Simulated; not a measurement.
# How cost and error scale: bare Al-Cu alloy nanowire along [110] (26 atoms) repeated, part 2 of 2

Aim: repeat one cell of bare Al-Cu alloy nanowire along [110] (26 atoms) to ever larger supercells at Γ and follow error, time and memory.

Kohn-Sham DFT, PBE, PAW (set soft_2), plane waves.

The cell: 13 Cu and 13 Al. The cell is under 6 Å thick along one periodic direction. The host structure and its lattice constant were typed by rule, without a check against the phase diagram. Beside vacuum, support functions can miss their usual error bounds without a warning.

So far. Step 5 (Plane waves, 78 atoms): The energy lies 0.212 meV/atom above the dense-mesh reference. Step 6 (Support functions, 78 atoms): The energy lies 1.71 meV/atom below the dense-mesh reference, and 1.9 meV/atom below plane waves of the same size, an offset between the two bases that leaves the sampling error alike.

**7. Support functions, 182 atoms**

Level of this step: Kohn-Sham DFT, PBE, PAW (set soft_2), localised support functions (medium).

The repeated cell is solved at Γ in support functions.

Input file input.yaml:

```yaml
crystal:
  lattice:
    - [17.1, 0.0, 0.0]
    - [0.0, 14.72756, 0.0]
    - [0.0, 0.0, 5.16237]
  atoms:
    [... the 26 atom lines of step 2 ...]
  supercell: [1, 1, 7]
kpoints:
  mp_grid: { grid: [1, 1, 1] }
hamiltonian:
  xc: pbe
scf:
  occupations: { method: fermi_dirac, width: 0.1 }
  eigensolver: { kind: { support_functions: { accuracy: medium } } }
  mixing: { beta: 0.2 }
  max_iter: 150
output:
  forces: true
```

Started as:

```console
> dft run input.yaml --threads 8 --pin off --max-ram 15872MiB --backend cpu --events-out ev --progress --plain --runs-dir out
```

Numbers of over 12 decimals in the logs are rounded to 6 here.

The log of the run:

```text
Warning: scf.eigensolver.kind.support_functions: disabling space-group detection — the functions' gradient is summed over unrotated k-points, so no spatial operation reduces the k-mesh or symmetrises the density; time reversal is kept, so that k and −k are solved as one point where they differ and the mesh holds both, and exact exchange and, on two spinor components, a DFT+U term hold to it where the run has them: [...]
settings of this run that can trade accuracy for cost: scf.eigensolver.kind.support_functions [...]
[...]
Crystal: 182 atoms, lattice volume = 9100.685 Å³
Basis set: ecut = 420 eV, 177909 PW (Γ), exchange–correlation on 240×200×486 points (8 copies of the dense FFT grid, shifted against one another)
Bands: 1202, of which v1, the nominal top of the filled ones, is band 1001 counted from 1 (1000 counted from 0)
Symmetry: 1 space group operations
k-points: 1
[...]
SCF iter   1: F=—  HF=-651814.462917 eV  |F-HF|=—  |Δ(HF+E_count)|=         —  Δρ=1.15e-1  dr2=1.14e3  ethr=1.00e-1
[...]
SCF iter  33: F=—  HF=-651740.622594 eV  |F-HF|=—  |Δ(HF+E_count)|=   4.10e-4  Δρ=5.22e-6  dr2=5.73e-6  ethr=3.42e-10  κ⁻¹=7.4e-5(r=7)
SCF iter  34: F=-651740.622695 eV  HF=-651740.622658 eV  |F-HF|=3.76e-5  |Δ(HF+E_count)|=   6.32e-5  Δρ=2.04e-6  dr2=2.36e-6  ethr=2.86e-10
SCF 1 converged in 34 iterations: F = -651740.637584 eV  dr2 = 2.36e-6
[...]
SCF converged after 34 iterations
Stability not checked: this state was not tested for a lower state beside it, because the mixer in use, unlike msr1, does not test its closes by its own steps (another_mixer; see scf.mixing.algorithm and scf.lower_state_search)
Free energy (F): -651740.637584 eV
[...]
Internal energy: -651737.900933 eV  (E = F + TS)
E sigma→0 (E₀):  -651739.269258 eV
Entropy (-TS):   -2.736651 eV (-15.037 meV/atom)
Fermi energy:    0.201293 eV
[...]
Σ components = -651740.637584   (vs F -651740.637584, Δ=0.00e0)
--- Forces (eV/Å), atoms counted from 1 ---
  atom   1  Cu     0.11896252    -0.08013603     0.00915310
  atom   2  Cu     0.05579193     0.18730336     0.01836593
  atom   3  Al     0.37087653    -0.03640094    -0.03138013
  atom   4  Cu     0.05741579     0.30157266     0.02394848
  atom   5  Cu    -0.13247171     0.13638312    -0.03005756
  atom   6  Cu     0.41732257     0.04639440     0.02220652
  [... forces on the other 176 atoms ...]
  max |Σ_I F_I| component: 3.48e-3 eV/Å
--- Band table (eV) ---
[... left out ...]
  guard bands above this table: 164 of the run's 1202 bands (output.publish_guard_bands: true publishes all)
[...]
```

It took 12 min on 8 threads of Arm Neoverse V1, shared host; peak memory 10 GiB; 1.6 h of CPU time.

The program repeats the typed cell 1×1×7 times, 182 atoms in all; totals in the log are those of the whole repeated cell, and force differences are taken after averaging over the copies of each atom.

The energy lies 1.95 meV/atom below the dense-mesh reference.

**8. Cost and error against size**

Differences are against the typed cell on a 1×1×7 mesh, which samples like Γ on 182 atoms (r.m.s. force component 0.211 eV/Å). Every repeated cell is solved at Γ, and forces are averaged over the copies of each atom. Hardware: 8 threads of Arm Neoverse V1, shared host.

| atoms | repeats | basis | Δ force, r.m.s. (meV/Å) | Δ energy (meV/atom) | less plane waves of the same size (meV/atom) | spread among copies (meV/Å) | SCF cycles | time | host memory (GiB) |
| --- | --- | --- | --- | --- | --- | --- | --- | --- | --- |
| 26 | 1×1×1 | plane waves | 330 | 199 | - | - | 15 | 5.4 s | 1.1 |
| 26 | 1×1×1 | support functions | 330 | 197 | -2.0 | - | 31 | 78 s | 2.3 |
| 78 | 1×1×3 | plane waves | 49.6 | 0.212 | - | 0 | 13 | 42 s | 4.9 |
| 78 | 1×1×3 | support functions | 49.6 | -1.71 | -1.9 | 0.056 | 15 | 2.2 min | 5.7 |
| 182 | 1×1×7 | support functions | 0.847 | -1.95 | - | 0.14 | 34 | 12 min | 10 |

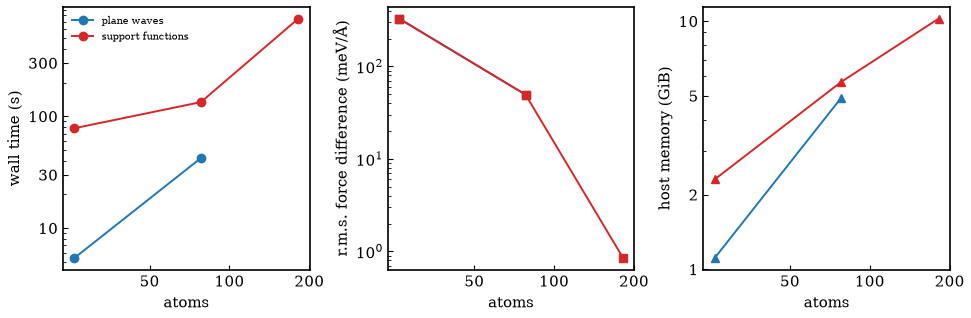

Time, error and memory against the number of atoms.

**9. The reference in detail**

With the settings judged, the reference run is read for its physics.

Neighbours are counted within 3.23 Å (Al-Al), 3.23 Å (Al-Cu), 3.23 Å (Cu-Cu).

Length of the force by element and coordination:

| element | coordination | atoms | mean length of the force (eV/Å) | spread | least | most |
| --- | --- | --- | --- | --- | --- | --- |
| Al | all | 13 | 0.389 | 0.108 | 0.232 | 0.690 |
| Al | 6 | 2 | 0.314 | 0.0822 | 0.232 | 0.397 |
| Al | 7 | 4 | 0.398 | 0.0453 | 0.337 | 0.451 |
| Al | 8 | 3 | 0.358 | 0.0415 | 0.312 | 0.413 |
| Al | 12 | 4 | 0.438 | 0.158 | 0.284 | 0.690 |
| Cu | all | 13 | 0.300 | 0.119 | 0.143 | 0.609 |
| Cu | 7 | 4 | 0.360 | 0.171 | 0.143 | 0.609 |
| Cu | 8 | 5 | 0.268 | 0.0464 | 0.195 | 0.315 |
| Cu | 12 | 4 | 0.280 | 0.0945 | 0.192 | 0.422 |

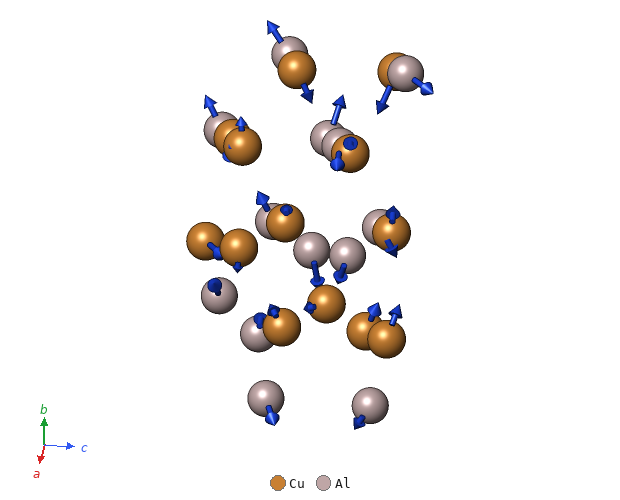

Forces as arrows; the longest in the cell is 0.690 eV/Å.

Density of states as counts of states in windows of 1 eV (from the Fermi level), total and the larger projections:

| from (eV) | to (eV) | total | Cu d | Al p | Al s | Cu s |
| --- | --- | --- | --- | --- | --- | --- |
| -18 | -11 | 0.0 | 0.0 | 0.0 | 0.0 | 0.0 |
| -11 | -10 | 1.0 | 0.0 | 0.2 | 0.5 | 0.3 |
| -10 | -9 | 1.6 | 0.0 | 0.5 | 0.7 | 0.3 |
| -9 | -8 | 3.0 | 0.1 | 1.1 | 1.1 | 0.7 |
| -8 | -7 | 3.9 | 0.2 | 1.6 | 1.3 | 0.8 |
| -7 | -6 | 5.7 | 0.6 | 2.1 | 1.8 | 1.1 |
| -6 | -5 | 8.6 | 2.7 | 2.6 | 2.1 | 1.2 |
| -5 | -4 | 21.2 | 15.1 | 2.8 | 1.5 | 1.6 |
| -4 | -3 | 51.3 | 45.6 | 3.3 | 1.2 | 0.8 |
| -3 | -2 | 58.4 | 52.3 | 3.4 | 1.5 | 0.9 |
| -2 | -1 | 16.7 | 8.6 | 4.9 | 1.6 | 1.2 |
| -1 | 0 | 11.1 | 1.9 | 5.9 | 1.3 | 1.3 |
| 0 | 1 | 10.5 | 1.0 | 5.5 | 1.5 | 1.5 |
| 1 | 2 | 10.9 | 0.6 | 5.6 | 1.4 | 1.6 |
| 2 | 3 | 12.6 | 0.4 | 6.1 | 1.6 | 1.8 |

The stored curve holds about 182 of the 286 electrons; the rest, give or take the few that broadening carries across the Fermi level, lie in deeper levels below its range.

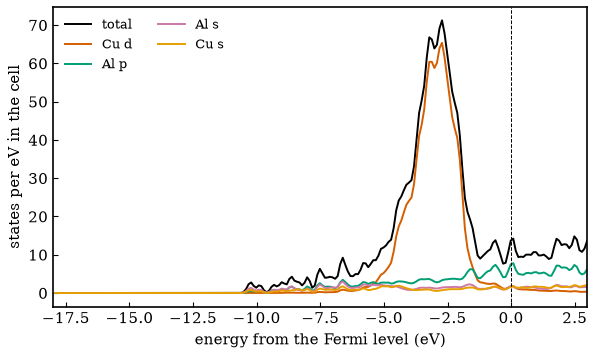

Total and projected density of states, with the broadening of the input.

The levels nearest the highest filled one (over half full), pooled over k-points and spins:

| level less the highest filled one (eV) | occupation |
| --- | --- |
| -0.318 | 1.96 |
| -0.277 | 1.94 |
| -0.0919 | 1.69 |
| -0.0845 | 1.67 |
| -0.0484 | 1.56 |
| 0 | 1.37 |
| 0.0777 | 0.999 |
| 0.113 | 0.827 |
| 0.140 | 0.699 |
| 0.143 | 0.682 |
| 0.174 | 0.552 |
| 0.177 | 0.541 |

Within 0.4 eV of the Fermi level the largest share is Al p (58 % of the projected weight).

**10. Summary of results**

- free energy per atom: -3580.9906 eV/atom
- r.m.s. force component: 0.2109 eV/Å
- wall time of the 6 DFT runs: 17 min

Repeating the cell at Γ samples more k-points: in plane waves the energy difference from the dense mesh goes from 199 meV/atom at 26 atoms to 0.212 at 78, and the force difference from 330 to 50 meV/Å. At equal size the support functions lie 1.9 to 2.0 meV/atom below plane waves, likely because their grid holds more waves than 420 eV; no run tests this. At the largest size the support functions' forces differ from the reference by 0.40 % of the r.m.s. force, where they sample the same k-points.

16 levels are partly filled, by over 2 % (on the run's k-points), as in a metal.

What to keep in mind: The geometry was minimised with a classical potential and isn't relaxed at this level: its force components are 0.21 eV/Å r.m.s.

[Logs are printed without paths, hosts, clocks, repeated set-up lines and the standing remarks that a program may print on its own settings, such as how far it seeks lower states.]

[Hosts, paths, dates, database ids (printed as entryN), source tags and the programs' standing remarks are cut or masked in the printed files.]
